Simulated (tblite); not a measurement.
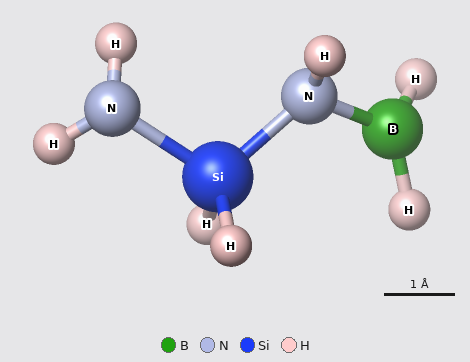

*The starting structure (ball-and-stick view, seen at a tilt).*

Bond lengths as drawn: B–H 1.18 to 1.19 Å, B–N 1.51 Å, H–N 1.03 to 1.04 Å, H–Si 1.47 to 1.48 Å and N–Si 1.75 to 1.81 Å.

**BSiN$_{2}$H$_{7}$: geometry relaxation (part 1 of 2)**

The run: geometry relaxation of BSiN$_{2}$H$_{7}$. Method and program: GFN2-xTB geometry optimisation, gas phase (tblite 0.8.0).

It belongs to a series of runs on one base structure; here: H on N replaced by BH2.

## Input
```
{"job": {"kind": "relax", "xc": "GFN2-xTB", "basis": "xTB"}, "charge": 0, "multiplicity": 1}
B      2.079200     0.052300    -0.237600
N      0.761200     0.482300     0.355100
Si    -0.602600    -0.562700     0.018200
N     -2.081700     0.481600     0.124000
H      2.644200     0.871800    -0.880400
H      2.298200    -1.069000    -0.562600
H      0.812300     0.883400     1.304900
H     -0.712600    -1.731300     0.909700
H     -0.475000    -0.990900    -1.396000
H     -2.837700     0.117800    -0.483100
H     -1.880000     1.467300    -0.138200
```

The first line tells a small driver script what to run in tblite; the rest is the geometry in Å.

Launched with:
```bash
OMP_NUM_THREADS=1 python <driver script> task.json out
```

## What the program printed
```
step      E/eV     max force
  0    -337.46075    2.036
  1    -337.65399    1.401
  2    -337.82448    1.335
  3    -337.89412    0.939
  4    -338.00045    0.996
  5    -338.04159    0.651
  6    -338.13599    0.796
  7    -338.19824    0.746
  8    -338.24542    0.801
  9    -338.30717    0.669
 10    -338.34124    0.944
 11    -338.37407    0.859
 12    -338.40126    0.463
 13    -338.42790    0.395
 14    -338.44396    0.529
 15    -338.49401    0.679
 16    -338.51992    0.839
 17    -338.54842    0.667
 18    -338.56235    0.344
 19    -338.57118    0.259
 20    -338.57760    0.248
 21    -338.58423    0.304
 22    -338.58996    0.248
 23    -338.59487    0.189
 24    -338.59845    0.191
 25    -338.60228    0.208
 26    -338.60719    0.227
 27    -338.61190    0.182
 28    -338.61449    0.131
 29    -338.61581    0.119
 30    -338.61712    0.116
 31    -338.61851    0.108
 32    -338.61956    0.097
 33    -338.62021    0.064
 34    -338.62083    0.088
 35    -338.62172    0.113
 36    -338.62279    0.103
 37    -338.62376    0.096
 38    -338.62464    0.078
 39    -338.62572    0.114
 40    -338.62702    0.130
 41    -338.62824    0.095
 42    -338.62898    0.071
 43    -338.62947    0.061
 44    -338.63006    0.080
 45    -338.63095    0.096
 46    -338.63180    0.104
 47    -338.63256    0.063
 48    -338.63304    0.053
 49    -338.63351    0.060
 50    -338.63411    0.083
 51    -338.63494    0.073
 52    -338.63542    0.045
 53    -338.63561    0.039
 54    -338.63574    0.037
 55    -338.63586    0.036
 56    -338.63592    0.031
 57    -338.63596    0.014
 58    -338.63598    0.012
 59    -338.63600    0.011
 60    -338.63602    0.009
```

## Trajectory as extended XYZ (Å, eV, eV/Å), 43 of the 61 frames kept, from step=0 to step=60
```
11
Properties=species:S:1:pos:R:3:forces:R:3 step=0 energy=-337.46075
B     2.0792    0.0523   -0.2376   -1.7630   0.7440  -0.6330
N     0.7612    0.4823    0.3551    1.5310  -1.2850   0.3880
Si   -0.6026   -0.5627    0.0182   -1.0650   0.9540  -0.1640
N    -2.0817    0.4816    0.1240    0.9930  -0.3430  -0.7260
H     2.6442    0.8718   -0.8804    0.2860   0.0440   0.7520
H     2.2982   -1.0690   -0.5626   -0.1860   0.2240   0.4300
H     0.8123    0.8834    1.3049   -0.1200   0.0260  -1.1570
H    -0.7126   -1.7313    0.9097   -0.1310   0.1980  -0.0450
H    -0.4750   -0.9909   -1.3960    0.1130  -0.0250   0.2510
H    -2.8377    0.1178   -0.4831    0.6920   0.5070   0.6680
H    -1.8800    1.4673   -0.1382   -0.3500  -1.0430   0.2360
11
Properties=species:S:1:pos:R:3:forces:R:3 step=1 energy=-337.65399
B     2.0540    0.0629   -0.2466   -0.9810   0.2890  -0.7330
N     0.7831    0.4640    0.3606    0.5120  -1.2890   0.1970
Si   -0.6178   -0.5491    0.0158   -0.3450   0.5050  -0.0970
N    -2.0676    0.4767    0.1136    0.7410  -0.3240  -0.3640
H     2.6483    0.8725   -0.8696    0.2830   0.1450   0.6920
H     2.2955   -1.0658   -0.5565   -0.2580   0.3100   0.3530
H     0.8105    0.8838    1.2883   -0.0520   0.2560  -0.7620
H    -0.7145   -1.7285    0.9091   -0.1520   0.3090  -0.1040
H    -0.4733   -0.9912   -1.3924    0.0920  -0.0160   0.2310
H    -2.8278    0.1251   -0.4736    0.3650   0.2870   0.4410
H    -1.8850    1.4524   -0.1348   -0.2050  -0.4730   0.1470
11
Properties=species:S:1:pos:R:3:forces:R:3 step=3 energy=-337.89412
B     2.0032    0.0776   -0.2973    0.2580  -0.2380  -0.4450
N     0.8059    0.3859    0.3806   -0.4090  -0.6980   0.0820
Si   -0.6304   -0.5293    0.0088    0.5550  -0.7550  -0.0610
N    -2.0281    0.4620    0.0932   -0.0550   0.0770   0.2600
H     2.6667    0.8836   -0.8245    0.2460   0.3750   0.4730
H     2.2784   -1.0473   -0.5364   -0.2320   0.0540  -0.0950
H     0.8069    0.9023    1.2375   -0.0380   0.6540  -0.2180
H    -0.7251   -1.7077    0.9023   -0.2060   0.2610  -0.0570
H    -0.4672   -0.9926   -1.3783    0.0880  -0.0730  -0.0030
H    -2.8079    0.1406   -0.4466   -0.2820  -0.1930   0.0250
H    -1.8969    1.4276   -0.1252    0.0750   0.5370   0.0400
11
Properties=species:S:1:pos:R:3:forces:R:3 step=4 energy=-338.00045
B     1.9810    0.0779   -0.3517    0.1090   0.0980   0.3740
N     0.8048    0.3047    0.4016    0.7750   0.4610   0.4230
Si   -0.6146   -0.5516    0.0008   -0.4890  -0.4870  -0.1390
N    -2.0059    0.4578    0.0899   -0.1200   0.1850   0.1520
H     2.6899    0.9076   -0.7729    0.0520   0.2910   0.3620
H     2.2569   -1.0335   -0.5277   -0.0190  -0.3790  -0.5100
H     0.8023    0.9430    1.1908   -0.1390   0.2340  -0.6930
H    -0.7414   -1.6826    0.8955   -0.2580  -0.2670   0.2850
H    -0.4592   -0.9969   -1.3691    0.1130  -0.2400  -0.4130
H    -2.8064    0.1427   -0.4268   -0.1770  -0.2160   0.0770
H    -1.9019    1.4335   -0.1165    0.1550   0.3200   0.0810
11
Properties=species:S:1:pos:R:3:forces:R:3 step=6 energy=-338.13599
B     1.9773    0.0819   -0.3763    0.2940  -0.0680   0.7370
N     0.8393    0.2470    0.4408   -0.0050   0.1010  -0.3180
Si   -0.6206   -0.5941   -0.0142   -0.0520   0.6270   0.0960
N    -1.9963    0.4685    0.0943    0.0980  -0.0590  -0.0950
H     2.7141    0.9491   -0.6957   -0.1590  -0.0530   0.2800
H     2.2341   -1.0442   -0.5586    0.0400  -0.0170  -0.6410
H     0.7873    1.0068    1.1030   -0.1930   0.2290  -0.3940
H    -0.7769   -1.6815    0.9124   -0.2460  -0.4240   0.3370
H    -0.4436   -1.0193   -1.3912    0.0310  -0.2300  -0.2910
H    -2.8138    0.1317   -0.3990    0.1030   0.0780   0.2220
H    -1.8953    1.4567   -0.1016    0.0880  -0.1840   0.0670
11
Properties=species:S:1:pos:R:3:forces:R:3 step=7 energy=-338.19824
B     1.9906    0.0809   -0.3636    0.3130  -0.2730   0.6080
N     0.8571    0.2345    0.4544   -0.4900  -0.1050  -0.5530
Si   -0.6262   -0.6060   -0.0195    0.2280   0.6100   0.2050
N    -1.9955    0.4758    0.0976    0.2510  -0.1660  -0.1630
H     2.7201    0.9687   -0.6545   -0.1500  -0.1960   0.2540
H     2.2257   -1.0547   -0.5941    0.0440   0.3220  -0.5140
H     0.7751    1.0420    1.0519   -0.1770   0.1990  -0.2590
H    -0.8004   -1.6951    0.9314   -0.1670  -0.1170   0.0480
H    -0.4353   -1.0370   -1.4134   -0.0470  -0.1160   0.0750
H    -2.8184    0.1248   -0.3829    0.1940   0.2410   0.2550
H    -1.8875    1.4688   -0.0933    0.0030  -0.4000   0.0430
11
Properties=species:S:1:pos:R:3:forces:R:3 step=9 energy=-338.30717
B     2.0301    0.0616   -0.3043   -0.0180  -0.2260   0.0170
N     0.8583    0.2327    0.4463   -0.4610  -0.0590  -0.4810
Si   -0.6260   -0.6043   -0.0161    0.2870  -0.2300   0.0270
N    -1.9805    0.4769    0.0970    0.2440  -0.1620   0.0040
H     2.7195    0.9828   -0.5818    0.0520  -0.2780   0.2990
H     2.2199   -1.0508   -0.6785    0.0990   0.4820  -0.0980
H     0.7469    1.0951    0.9584   -0.1090   0.0640  -0.1160
H    -0.8427   -1.7172    0.9561   -0.0070   0.3460  -0.3440
H    -0.4279   -1.0683   -1.4356   -0.1270   0.0550   0.5630
H    -2.8174    0.1277   -0.3475    0.0450   0.1860   0.1460
H    -1.8748    1.4665   -0.0802   -0.0040  -0.1770  -0.0170
11
Properties=species:S:1:pos:R:3:forces:R:3 step=10 energy=-338.34124
B     2.0402    0.0497   -0.2864   -0.0650   0.0000  -0.1130
N     0.8527    0.2154    0.4372   -0.2320   0.9130  -0.0600
Si   -0.6204   -0.6089   -0.0156    0.0730  -0.5830  -0.1000
N    -1.9617    0.4718    0.0946    0.0340  -0.0670   0.0730
H     2.7246    0.9871   -0.5314    0.0570  -0.3570   0.2920
H     2.2155   -1.0356   -0.7174    0.1770   0.3100  -0.0220
H     0.7305    1.1267    0.9013   -0.0220  -0.6840  -0.3340
H    -0.8655   -1.7156    0.9591    0.0460   0.3430  -0.3500
H    -0.4257   -1.0824   -1.4317   -0.1300   0.0410   0.5390
H    -2.8140    0.1348   -0.3231   -0.0150   0.0740   0.1060
H    -1.8706    1.4599   -0.0726    0.0780   0.0110  -0.0300
11
Properties=species:S:1:pos:R:3:forces:R:3 step=11 energy=-338.37407
B     2.0523    0.0371   -0.2556   -0.3800   0.1880  -0.3290
N     0.8332    0.2409    0.4083    0.3870   0.1280  -0.2200
Si   -0.6130   -0.6082   -0.0110   -0.2390  -0.7910  -0.2330
N    -1.9513    0.4640    0.0937   -0.0570   0.0430   0.1940
H     2.7199    0.9695   -0.5123    0.2850  -0.1430   0.3480
H     2.2246   -1.0158   -0.7454    0.1320   0.0940   0.1000
H     0.7203    1.1225    0.8816   -0.1040   0.0880   0.0190
H    -0.8722   -1.7126    0.9518    0.0710   0.2660  -0.2450
H    -0.4318   -1.0872   -1.4139   -0.0720  -0.0180   0.3740
H    -2.8103    0.1447   -0.3112   -0.1830  -0.1040   0.0270
H    -1.8664    1.4478   -0.0721    0.1600   0.2480  -0.0350
11
Properties=species:S:1:pos:R:3:forces:R:3 step=13 energy=-338.42790
B     2.0423    0.0408   -0.2661    0.0090   0.1850  -0.2680
N     0.8316    0.2377    0.3881   -0.2310   0.2460  -0.1210
Si   -0.6147   -0.6447   -0.0209   -0.1620   0.3350   0.0740
N    -1.9351    0.4600    0.0990   -0.1660   0.0670   0.0570
H     2.7424    0.9615   -0.4414    0.3190  -0.0400   0.2290
H     2.2285   -0.9943   -0.7733    0.1270  -0.0630   0.0260
H     0.7006    1.1418    0.8254   -0.0910  -0.1890  -0.0020
H    -0.8895   -1.6956    0.9404    0.0060  -0.2180   0.1570
H    -0.4341   -1.1029   -1.3880   -0.0030  -0.2580  -0.2400
H    -2.8133    0.1484   -0.2828   -0.0020  -0.0370   0.1050
H    -1.8534    1.4500   -0.0664    0.1940  -0.0260  -0.0160
11
Properties=species:S:1:pos:R:3:forces:R:3 step=14 energy=-338.44396
B     2.0410    0.0440   -0.2707    0.0480   0.1440  -0.2150
N     0.8276    0.2413    0.3773   -0.2910   0.1280  -0.2180
Si   -0.6184   -0.6530   -0.0231   -0.0900   0.5100   0.1060
N    -1.9318    0.4599    0.1024   -0.1610   0.0880   0.0430
H     2.7562    0.9586   -0.4085    0.3070  -0.0300   0.1870
H     2.2321   -0.9875   -0.7875    0.1030  -0.0250   0.0470
H     0.6903    1.1488    0.8012   -0.0880  -0.1430   0.0620
H    -0.8976   -1.6945    0.9401    0.0020  -0.2850   0.2220
H    -0.4348   -1.1147   -1.3839   -0.0020  -0.2850  -0.3180
H    -2.8148    0.1490   -0.2694    0.0030  -0.0050   0.1050
H    -1.8444    1.4507   -0.0641    0.1680  -0.0970  -0.0200
11
Properties=species:S:1:pos:R:3:forces:R:3 step=16 energy=-338.51992
B     2.0392    0.0693   -0.2984    0.1860   0.1050   0.1450
N     0.7918    0.2758    0.2895    0.0030  -0.5170  -0.6610
Si   -0.6439   -0.6733   -0.0305    0.1570   0.3890  -0.0290
N    -1.9248    0.4639    0.1270   -0.0540   0.0680   0.0710
H     2.8448    0.9290   -0.2244   -0.0200  -0.1570  -0.0040
H     2.2623   -0.9434   -0.8600   -0.0510   0.1810   0.1480
H     0.6279    1.1771    0.6849   -0.0670   0.3280   0.3890
H    -0.9366   -1.7032    0.9477    0.0790  -0.1930   0.2040
H    -0.4431   -1.1948   -1.3727   -0.0730  -0.2170  -0.2320
H    -2.8261    0.1553   -0.1927   -0.0980   0.1610   0.0520
H    -1.7863    1.4468   -0.0564   -0.0620  -0.1490  -0.0830
11
Properties=species:S:1:pos:R:3:forces:R:3 step=17 energy=-338.54842
B     2.0454    0.0835   -0.3045   -0.0140  -0.0770   0.1850
N     0.7760    0.2931    0.2396    0.2670  -0.3440  -0.5050
Si   -0.6520   -0.6665   -0.0326    0.0920  -0.1280  -0.1590
N    -1.9301    0.4671    0.1388    0.0310  -0.0150   0.1180
H     2.8721    0.9057   -0.1777    0.0170   0.0250   0.0120
H     2.2771   -0.9237   -0.8711   -0.0890   0.1550   0.1110
H     0.6079    1.1784    0.6731   -0.0090   0.2820   0.3290
H    -0.9387   -1.7121    0.9527    0.1370   0.0250   0.0520
H    -0.4513   -1.2250   -1.3726   -0.1170  -0.1060  -0.0490
H    -2.8332    0.1622   -0.1720   -0.1770   0.1720   0.0210
H    -1.7678    1.4400   -0.0599   -0.1400   0.0120  -0.1150
11
Properties=species:S:1:pos:R:3:forces:R:3 step=19 energy=-338.57118
B     2.0535    0.0929   -0.3027   -0.0070  -0.0560   0.1000
N     0.7644    0.3149    0.1743    0.0840   0.0790   0.0480
Si   -0.6568   -0.6675   -0.0415   -0.0250  -0.2140  -0.1430
N    -1.9358    0.4682    0.1557    0.0430  -0.0780   0.0290
H     2.8991    0.8815   -0.1376    0.0430   0.1620   0.0820
H     2.2907   -0.8992   -0.8752   -0.0780  -0.0530  -0.0200
H     0.5913    1.1750    0.6799    0.1080  -0.1080  -0.0010
H    -0.9294   -1.7171    0.9564    0.1680   0.1490  -0.0230
H    -0.4674   -1.2568   -1.3712   -0.1210  -0.0590  -0.0360
H    -2.8475    0.1778   -0.1533   -0.0560   0.1560   0.0620
H    -1.7567    1.4330   -0.0707   -0.1590   0.0230  -0.0990
11
Properties=species:S:1:pos:R:3:forces:R:3 step=20 energy=-338.57760
B     2.0570    0.0916   -0.2964    0.0440  -0.0030   0.0200
N     0.7642    0.3192    0.1609   -0.0570   0.1200   0.1950
Si   -0.6562   -0.6722   -0.0470   -0.0360  -0.0470  -0.0810
N    -1.9354    0.4663    0.1596    0.0180  -0.0310  -0.0350
H     2.9033    0.8810   -0.1297    0.0290   0.1310   0.0990
H     2.2904   -0.8950   -0.8769   -0.0510  -0.0900  -0.0280
H     0.5912    1.1732    0.6830    0.1150  -0.2010  -0.0900
H    -0.9230   -1.7147    0.9572    0.1630   0.1250  -0.0080
H    -0.4739   -1.2642   -1.3724   -0.1050  -0.0750  -0.0890
H    -2.8520    0.1861   -0.1485   -0.0030   0.1040   0.0850
H    -1.7601    1.4314   -0.0758   -0.1150  -0.0330  -0.0690
11
Properties=species:S:1:pos:R:3:forces:R:3 step=21 energy=-338.58423
B     2.0606    0.0895   -0.2897    0.1130   0.0670  -0.0420
N     0.7655    0.3198    0.1548   -0.1530   0.0950   0.2450
Si   -0.6554   -0.6774   -0.0544   -0.0260   0.1340  -0.0210
N    -1.9337    0.4640    0.1617   -0.0450   0.0150  -0.0970
H     2.9062    0.8862   -0.1221   -0.0320   0.0320   0.0930
H     2.2868   -0.8943   -0.8780   -0.0100  -0.0850  -0.0160
H     0.5948    1.1703    0.6847    0.0860  -0.2240  -0.1190
H    -0.9136   -1.7095    0.9585    0.1480   0.0800   0.0130
H    -0.4817   -1.2716   -1.3770   -0.0890  -0.0830  -0.1240
H    -2.8564    0.1959   -0.1430    0.0420   0.0240   0.1100
H    -1.7678    1.4297   -0.0817   -0.0360  -0.0550  -0.0410
11
Properties=species:S:1:pos:R:3:forces:R:3 step=23 energy=-338.59487
B     2.0665    0.0923   -0.2867    0.0700   0.0610  -0.0240
N     0.7672    0.3148    0.1560   -0.0440  -0.0510   0.0830
Si   -0.6568   -0.6787   -0.0700    0.0210   0.1830  -0.0010
N    -1.9342    0.4627    0.1605   -0.0620   0.0650  -0.1260
H     2.9106    0.8988   -0.1088   -0.1370  -0.1220   0.0440
H     2.2789   -0.8992   -0.8721    0.0650   0.0070  -0.0080
H     0.6070    1.1573    0.6917   -0.0250  -0.0550  -0.0240
H    -0.8858   -1.6958    0.9623    0.1070   0.0370   0.0060
H    -0.5001   -1.2874   -1.3937   -0.0780  -0.0100  -0.0330
H    -2.8648    0.2114   -0.1299   -0.0050  -0.1270   0.1050
H    -1.7832    1.4266   -0.0953    0.0900   0.0110  -0.0230
11
Properties=species:S:1:pos:R:3:forces:R:3 step=24 energy=-338.59845
B     2.0683    0.0957   -0.2880   -0.0360  -0.0420  -0.0030
N     0.7677    0.3118    0.1587    0.0620  -0.0940  -0.0140
Si   -0.6577   -0.6744   -0.0757    0.0220   0.0770  -0.0140
N    -1.9363    0.4637    0.1572   -0.0060   0.0640  -0.0950
H     2.9093    0.9005   -0.1058   -0.0980  -0.0890   0.0400
H     2.2779   -0.9017   -0.8672    0.0810   0.0500  -0.0160
H     0.6119    1.1495    0.6976   -0.0670   0.0520   0.0350
H    -0.8715   -1.6896    0.9632    0.0860   0.0420  -0.0120
H    -0.5088   -1.2925   -1.4004   -0.0760   0.0350   0.0270
H    -2.8682    0.2136   -0.1242   -0.0660  -0.1590   0.0820
H    -1.7870    1.4260   -0.1013    0.0980   0.0650  -0.0310
11
Properties=species:S:1:pos:R:3:forces:R:3 step=26 energy=-338.60719
B     2.0719    0.1009   -0.2897   -0.1310  -0.1610   0.0530
N     0.7655    0.3082    0.1477    0.1890  -0.0590  -0.1120
Si   -0.6608   -0.6657   -0.0900   -0.0120  -0.1680  -0.0340
N    -1.9378    0.4687    0.1466    0.0250  -0.0030  -0.0280
H     2.9112    0.8910   -0.0647   -0.0460  -0.0240   0.0090
H     2.2865   -0.8930   -0.8741    0.0850   0.0750  -0.0310
H     0.6068    1.1406    0.6889   -0.0750   0.1570   0.1060
H    -0.8423   -1.6729    0.9639    0.0460   0.0340  -0.0180
H    -0.5351   -1.3131   -1.4076   -0.0580   0.1030   0.0750
H    -2.8797    0.2115   -0.0918   -0.0230  -0.0830   0.0510
H    -1.7807    1.4267   -0.1153    0.0010   0.1280  -0.0710
11
Properties=species:S:1:pos:R:3:forces:R:3 step=27 energy=-338.61190
B     2.0741    0.0987   -0.2859   -0.0930  -0.1210   0.0440
N     0.7648    0.3081    0.1358    0.1130   0.0000  -0.0750
Si   -0.6620   -0.6642   -0.0986   -0.0330  -0.1780  -0.0150
N    -1.9368    0.4712    0.1390    0.0240  -0.0160  -0.0100
H     2.9110    0.8819   -0.0329   -0.0190  -0.0110  -0.0020
H     2.2953   -0.8829   -0.8854    0.0780   0.0390  -0.0310
H     0.5990    1.1397    0.6785   -0.0390   0.1140   0.0820
H    -0.8263   -1.6623    0.9638    0.0240  -0.0010   0.0120
H    -0.5527   -1.3250   -1.4083   -0.0370   0.1010   0.0340
H    -2.8863    0.2086   -0.0673    0.0600  -0.0070   0.0370
H    -1.7748    1.4287   -0.1247   -0.0780   0.0820  -0.0760
11
Properties=species:S:1:pos:R:3:forces:R:3 step=29 energy=-338.61581
B     2.0758    0.0900   -0.2765   -0.0160   0.0070  -0.0190
N     0.7650    0.3101    0.1251   -0.0710   0.0250   0.0240
Si   -0.6623   -0.6673   -0.1052   -0.0110  -0.0090   0.0390
N    -1.9335    0.4727    0.1309    0.0410   0.0240   0.0040
H     2.9068    0.8739   -0.0095    0.0250  -0.0150   0.0120
H     2.3057   -0.8736   -0.8979    0.0570  -0.0250  -0.0150
H     0.5926    1.1413    0.6732    0.0110  -0.0080  -0.0020
H    -0.8111   -1.6538    0.9647    0.0010  -0.0590   0.0590
H    -0.5697   -1.3294   -1.4085   -0.0110   0.0500  -0.0580
H    -2.8882    0.2071   -0.0459    0.0740   0.0140   0.0200
H    -1.7758    1.4316   -0.1363   -0.1000  -0.0060  -0.0640
11
Properties=species:S:1:pos:R:3:forces:R:3 step=30 energy=-338.61712
B     2.0751    0.0864   -0.2737    0.0180   0.0550  -0.0370
N     0.7644    0.3110    0.1240   -0.1060   0.0110   0.0470
Si   -0.6625   -0.6691   -0.1061    0.0130   0.0520   0.0510
N    -1.9314    0.4736    0.1285    0.0330   0.0410   0.0130
H     2.9050    0.8723   -0.0068    0.0290  -0.0240   0.0180
H     2.3100   -0.8727   -0.9000    0.0370  -0.0350  -0.0050
H     0.5925    1.1412    0.6755    0.0180  -0.0450  -0.0340
H    -0.8053   -1.6531    0.9667   -0.0090  -0.0630   0.0540
H    -0.5750   -1.3271   -1.4107   -0.0040   0.0350  -0.0660
H    -2.8865    0.2072   -0.0410    0.0410  -0.0070   0.0180
H    -1.7808    1.4329   -0.1423   -0.0700  -0.0200  -0.0600
```

The GFN2-xTB geometry optimisation behind this (11 atoms in its input) took 0.22 s (wall time) on one thread of Arm Neoverse V1, with a peak memory of 0.18 GiB. The host was shared with other jobs, which can slow a run.
